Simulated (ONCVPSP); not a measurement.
## Pseudopotential generation, with input and output: Se

System: selenium (Se, Z = 34), core [Ar] 3d10, reference valence 4s2 4p4, valence charge 6.
Method: ONCV potential, PBE, scalar-relativistic, made with ONCVPSP 4.0.1.

## Input file
```
# ATOM AND REFERENCE CONFIGURATION
# atsym  z   nc   nv     iexc    psfile
  Se 34.00    6    2        4      upf
#
#   n    l    f
    1    0    2.00
    2    0    2.00
    2    1    6.00
    3    0    2.00
    3    1    6.00
    3    2   10.00
    4    0    2.00
    4    1    4.00
#
# PSEUDOPOTENTIAL AND OPTIMIZATION
# lmax
    2
#
#   l,   rc,      ep,       ncon, nbas, qcut
    0    1.65    0.00    4    8    3.90
    1    1.65    0.00    4    7    5.80
    2    1.30    0.03    3    6    7.30
#
# LOCAL POTENTIAL
# lloc, lpopt,  rc(5),   dvloc0
    4    5    1.00    0.00
#
# VANDERBILT-KLEINMAN-BYLANDER PROJECTORs
# l, nproj, debl
    0    2    2.30
    1    3    1.40
    2    2    3.10
#
# MODEL CORE CHARGE
# icmod, fcfact, rcfact
    3    3.75    1.35
#
# LOG DERIVATIVE ANALYSIS
# epsh1, epsh2, depsh
   -2.00    5.00    0.02
#
# OUTPUT GRID
# rlmax, drl
    6.00    0.01
#
# TEST CONFIGURATIONS
# ncnf
    4
# nvcnf
#   n    l    f
    2
    4    0    2.00
    4    1    3.00
#
    2
    4    0    2.00
    4    1    2.00
#
    2
    4    0    2.00
    4    1    1.00
#
    2
    4    0    1.00
    4    1    5.00
#
```

Hardware: 1 CPU thread, shared host.

Run as:
```bash
oncvpsp.x < Se.dat > Se.out
```

## Output (extracts)
```
ONCVPSP  (Optimized Norm-Conservinng Vanderbilt PSeudopotential)
scalar-relativistic version 4.0.1

#   n    l    f        energy (Ha)
    1    0    2.00    -4.5955541E+02
    2    0    2.00    -5.9063462E+01
    2    1    6.00    -5.1949331E+01
    3    0    2.00    -7.8464607E+00
    3    1    6.00    -5.6219110E+00
    3    2   10.00    -1.9523039E+00
    4    0    2.00    -6.3530042E-01
    4    1    4.00    -2.3929200E-01

Reference configufation results
  iterations    24
  all-electron total energy (Ha)   -2.42996348D+03

Begin loop to  construct optimized pseudo wave functions
and semi-local pseudopoentials for all angular momenta

   Wellstate for l =  0  n =  6
     eigenvalue =   1.6647
     asymptotic potential =   2.1647
     half-point radius =  4.0532

Calculating optimized projector #   1

 for l=   0

    Fraction of norm inside rc  0.462474
    Optimizing pswf for qcut=   3.91 a_B^-1,  ecut=   7.63 Ha
    Residual kinetic energy error=  6.11D-03 Ha

    Energy error per electron        Cutoff
         Ha          eV             Ha
         0.01000     0.27211        6.88
         0.00100     0.02721       30.25
         0.00010     0.00272       61.03
         0.00001     0.00027       71.16

Calculating optimized projector #   2

 for l=   0

    Fraction of norm inside rc  0.088582
    Optimizing pswf for qcut=   3.91 a_B^-1,  ecut=   7.63 Ha
    Residual kinetic energy error=  1.05D-02 Ha

    Energy error per electron        Cutoff
         Ha          eV             Ha
         0.01000     0.27211        7.67
         0.00100     0.02721       17.97
         0.00010     0.00272       39.72
         0.00001     0.00027       65.53

   Wellstate for l =  1  n =  5
     eigenvalue =   1.1607
     asymptotic potential =   1.6607
     half-point radius =  3.2516

   Wellstate for l =  1  n =  6
     eigenvalue =   2.5607
     asymptotic potential =   3.0607
     half-point radius =  3.5622

Calculating optimized projector #   1

 for l=   1

    Fraction of norm inside rc  0.260078
    Optimizing pswf for qcut=   5.81 a_B^-1,  ecut=  16.86 Ha
    Residual kinetic energy error=  2.10D-05 Ha

    Energy error per electron        Cutoff
         Ha          eV             Ha
         0.01000     0.27211        3.48
         0.00100     0.02721       11.24
         0.00010     0.00272       14.81
         0.00001     0.00027       19.75

Calculating optimized projector #   2

 for l=   1

    Fraction of norm inside rc  0.195288
    Optimizing pswf for qcut=   5.81 a_B^-1,  ecut=  16.86 Ha
    Residual kinetic energy error=  5.04D-04 Ha

    Energy error per electron        Cutoff
         Ha          eV             Ha
         0.01000     0.27211        7.20
         0.00100     0.02721       12.56
         0.00010     0.00272       63.14
         0.00001     0.00027       76.44

Calculating optimized projector #   3

 for l=   1

    Fraction of norm inside rc  0.108246
    Optimizing pswf for qcut=   5.81 a_B^-1,  ecut=  16.86 Ha
    Residual kinetic energy error=  8.59D-04 Ha

    Energy error per electron        Cutoff
         Ha          eV             Ha
         0.01000     0.27211        9.73
         0.00100     0.02721       16.39
         0.00010     0.00272       91.21
         0.00001     0.00027      104.65

   Wellstate for l =  2  n =  4
     eigenvalue =   0.0300
     asymptotic potential =   0.5300
     half-point radius = 57.2626

   Wellstate for l =  2  n =  5
     eigenvalue =   3.1300
     asymptotic potential =   3.6300
     half-point radius =  2.5211

Calculating optimized projector #   1

 for l=   2

    Fraction of norm inside rc  0.000125
    Optimizing pswf for qcut=   7.31 a_B^-1,  ecut=  26.74 Ha
    Residual kinetic energy error=  2.66D-05 Ha

    Energy error per electron        Cutoff
         Ha          eV             Ha
         0.01000     0.27211        0.05
         0.00100     0.02721        0.98
         0.00010     0.00272       20.40
         0.00001     0.00027       49.49

Calculating optimized projector #   2

 for l=   2

    Fraction of norm inside rc  0.152143
    Optimizing pswf for qcut=   7.31 a_B^-1,  ecut=  26.74 Ha
    Residual kinetic energy error=  1.44D-01 Ha

    Energy error per electron        Cutoff
         Ha          eV             Ha
         0.01000     0.27211      103.10
         0.00100     0.02721      176.24

Construct Vanderbilt / Kleinmman-Bylander projectors

B matrix Hermiticity error, ll=   0
   1   2   -1.6002E-04

  Orthonormal projector coefficients  1.1689E+01  1.7083E+00

B matrix Hermiticity error, ll=   1
   1   2    9.2744E-05
   1   3   -1.6728E-04
   2   3    9.1529E-05

  Orthonormal projector coefficients -3.3858E+01  7.0211E+00  9.2237E-01

B matrix Hermiticity error, ll=   2
   1   2    8.1468E-06

  Orthonormal projector coefficients -1.5867E+01  7.7229E+00

Model core correction analysis
  based on d2Exc/dn_idn_j

d2excae - all-electron derivatives

   -3.067197D-02   -2.425275D-02
   -2.425274D-02   -2.415246D-02

d2excps - pseudofunction derivatives with no core correction

   -3.759394D-02   -2.718780D-02
   -2.718983D-02   -2.539169D-02

rms 2nd derivative error    4.083212E-03

rmatch, rhocmatch    1.2395    1.6064

Teter function model core charge with specified parameters

d2excps - pseudofunction derivatives with core correction

   -3.038791D-02   -2.405556D-02
   -2.405600D-02   -2.398947D-02

rms 2nd derivative error    2.149685E-04

Pseudoatom total energy   -9.409763

Diagnostic tests using Vanderbilt-Kleinman-Bylander pseudopotentials
  1 or more projectors used as specified by nproj input data

   l    rcore       rmatch      e in        delta e   norm test  slope test

   0   1.6518310   1.7019841  -0.6353004  -0.0000052   1.0000371   1.0000561
   0   1.6518310   1.7019841   1.6646996   0.0000112   0.9999308   0.9999308

   1   1.6518310   1.7019841  -0.2392920   0.0000006   1.0000332   1.0000064
   1   1.6518310   1.7019841   1.1607080   0.0000067   1.0001838   1.0001838
   1   1.6518310   1.7019841   2.5607080   0.0000014   1.0002678   1.0002678

   2   1.3003084   1.3397886   0.0300000  -0.0026470   1.0018781   1.0018781
run_diag: lschvkbbe ERROR   2   3   2  60  3.13000000E+00  2.76700000E+00
   2   1.3003084   1.3397886   3.1300000  -0.3630000   0.5649194   1.8396409

 Testing for bound ghosts
   n   l    E NL Schr. Eq   E Basis Diag.   E Cutoff

   1   0       -0.635306       -0.633016     95.68

       1                       -4.006906    110.18  WARNING - GHOST(-)
   2   1       -0.239291       -0.222994    110.18

       2                       -1.325989    105.91  WARNING - GHOST(-)

 Testing for highly-localized positive-energy ghosts
       l    <radius>/rc     E Basis Diag.   E Cutoff

       0        0.214835        1.295756     95.68  WARNING - GHOST(+)

       1        0.523089       45.082626    110.18  WARNING - GHOST(+)

Test configuration 0

   n   l     f        eae           eps        diff
   1   0  2.0000 -459.55540933
   2   0  2.0000  -59.06346228
   2   1  6.0000  -51.94933099
   3   0  2.0000   -7.84646070
   3   1  6.0000   -5.62191104
   3   2 10.0000   -1.95230395
   4   0  2.0000   -0.63530042   -0.63530561   -5.19D-06
   4   1  4.0000   -0.23929200   -0.23929137    6.35D-07

    Total energies and differences
      AE_ref= -2.42996348D+03  AE_tst= -2.42996348D+03  dif=  0.00D+00
      PS_ref= -9.40976302D+00  PS_tst= -9.40976302D+00  dif= -8.88D-15
      PSP excitation error=  8.88D-15

Test configuration 1

   n   l     f        eae           eps        diff
   1   0  2.0000 -459.94626711
   2   0  2.0000  -59.45124352
   2   1  6.0000  -52.33751397
   3   0  2.0000   -8.23244357
   3   1  6.0000   -6.00783338
   3   2 10.0000   -2.33760164
   4   0  2.0000   -0.98705246   -0.98743288   -3.80D-04
   4   1  3.0000   -0.56618812   -0.56636760   -1.79D-04

    Total energies and differences
      AE_ref= -2.42996348D+03  AE_tst= -2.42956493D+03  dif=  3.99D-01
      PS_ref= -9.40976302D+00  PS_tst= -9.01108949D+00  dif=  3.99D-01
      PSP excitation error= -1.24D-04

Test configuration 2

   n   l     f        eae           eps        diff
   1   0  2.0000 -460.40626776
   2   0  2.0000  -59.90500246
   2   1  6.0000  -52.79205652
   3   0  2.0000   -8.68249154
   3   1  6.0000   -6.45771085
   3   2 10.0000   -2.78616712
   4   0  2.0000   -1.38307407   -1.38459046   -1.52D-03
   4   1  2.0000   -0.93578866   -0.93668297   -8.94D-04

    Total energies and differences
      AE_ref= -2.42996348D+03  AE_tst= -2.42881713D+03  dif=  1.15D+00
      PS_ref= -9.40976302D+00  PS_tst= -8.26270337D+00  dif=  1.15D+00
      PSP excitation error= -7.17D-04

Test configuration 3

   n   l     f        eae           eps        diff
   1   0  2.0000 -460.92534538
   2   0  2.0000  -60.41417354
   2   1  6.0000  -53.30244946
   3   0  2.0000   -9.18567668
   3   1  6.0000   -6.96057891
   3   2 10.0000   -3.28692252
   4   0  2.0000   -1.81255605   -1.81633127   -3.78D-03
   4   1  1.0000   -1.33821102   -1.34073879   -2.53D-03

    Total energies and differences
      AE_ref= -2.42996348D+03  AE_tst= -2.42768273D+03  dif=  2.28D+00
      PS_ref= -9.40976302D+00  PS_tst= -7.12650219D+00  dif=  2.28D+00
      PSP excitation error= -2.51D-03

Test configuration 4

   n   l     f        eae           eps        diff
   1   0  2.0000 -459.61634800
   2   0  2.0000  -59.12268290
   2   1  6.0000  -52.00836200
   3   0  2.0000   -7.90656837
   3   1  6.0000   -5.68171960
   3   2 10.0000   -2.01078580
   4   0  1.0000   -0.66564782   -0.66658566   -9.38D-04
   4   1  5.0000   -0.26193158   -0.26204964   -1.18D-04

    Total energies and differences
      AE_ref= -2.42996348D+03  AE_tst= -2.42956359D+03  dif=  4.00D-01
      PS_ref= -9.40976302D+00  PS_tst= -9.00943508D+00  dif=  4.00D-01
      PSP excitation error= -4.37D-04
```

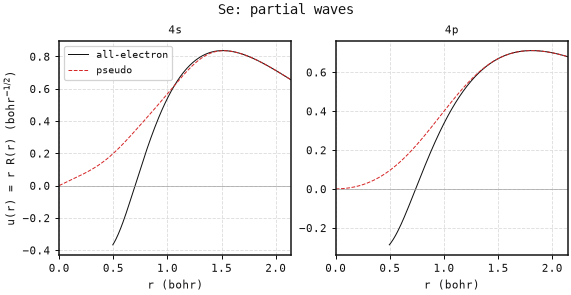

Fig. 1: Partial waves u(r) = r R(r), all-electron (solid) and pseudo (dashed). The innermost oscillations of some all-electron curves aren't drawn. Reference configuration 4s2 4p4.

- Matching radii: 4s at 1.65 bohr; 4p at 1.65 bohr. The curves merge smoothly, so the plot gives these only roughly.
- Nodes of the pseudo-waves: 4s has no node; 4p has no node. The potential isn't sound: its ghost test gives GHOST(-) flagged for p at -109.0 eV, d at -36.1 eV; GHOST(+) flagged for s at 35.3 eV (flags above 300 eV left out).

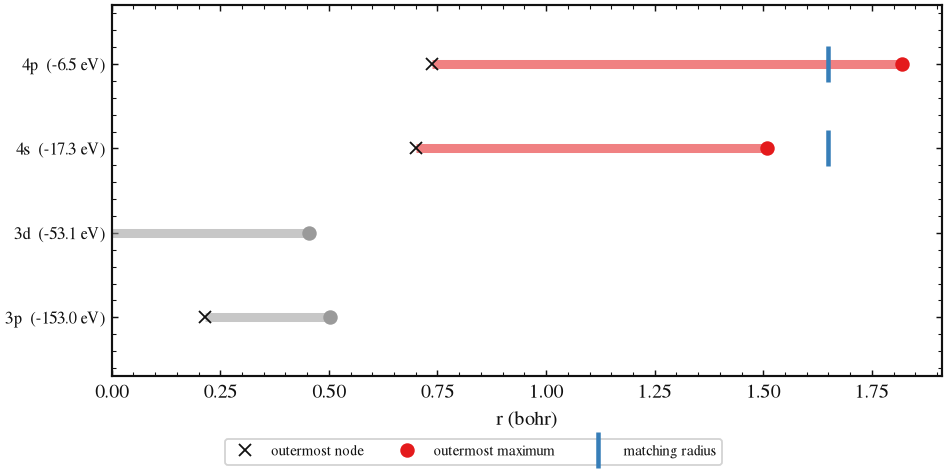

Fig. 2: Outer shells of the all-electron reference atom: each bar runs from the outermost node (or the nucleus) to the outermost maximum of u(r); the tick is the radius chosen for the pseudo-wave. Shells without a tick have no pseudo-wave of their own. Levels, nodes and maxima are from ld1.x, scalar-relativistic.

- Radii against the shells: 4s: 1.65 bohr, outside the maximum; 4p: 1.65 bohr, between node and maximum.

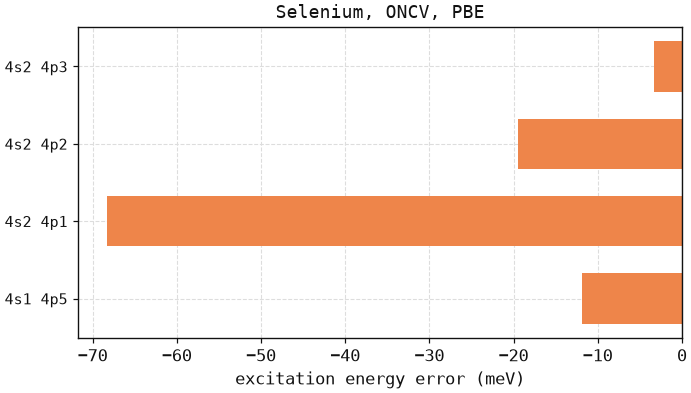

Fig. 3: Errors, all-electron minus pseudo, of the energies of valence configurations relative to the unpolarised reference 4s2 4p4.

- Worst configuration: 4s2 4p1 (charge +3): the error is -68 meV on an all-electron energy of +62.06 eV relative to the reference, or 0.11 %.

## Results in brief

- outcome: generated, with a ghost state
- cutoffs needed: 30 Ha and 61 Ha (the cutoffs at which the residual kinetic energy of the hardest occupied pseudo-wave falls to 1 and 0.1 mHa per electron)
- ghost test: GHOST(-) flagged for p at -109.0 eV, d at -36.1 eV; GHOST(+) flagged for s at 35.3 eV (flags above 300 eV left out)
- largest excitation error: -68 meV (all-electron minus pseudo) for 4s2 4p1, out of 4 test configurations
- rms error of d²Exc/dni dnj: 4.08 mHa without and 0.21 mHa with the model core
- range over which the phases arctan(r R′/R) at the test radius agree within 0.05 rad (a looser test near the poles than one of phase shifts): s: over the whole range computed; p: over the whole range computed; d: from about -0.9 Ha upwards; f: not judged, local potential alone
- wall time: 4.3 s

## Notes

The potential has a bound ghost state, so it can't be used as it stands.
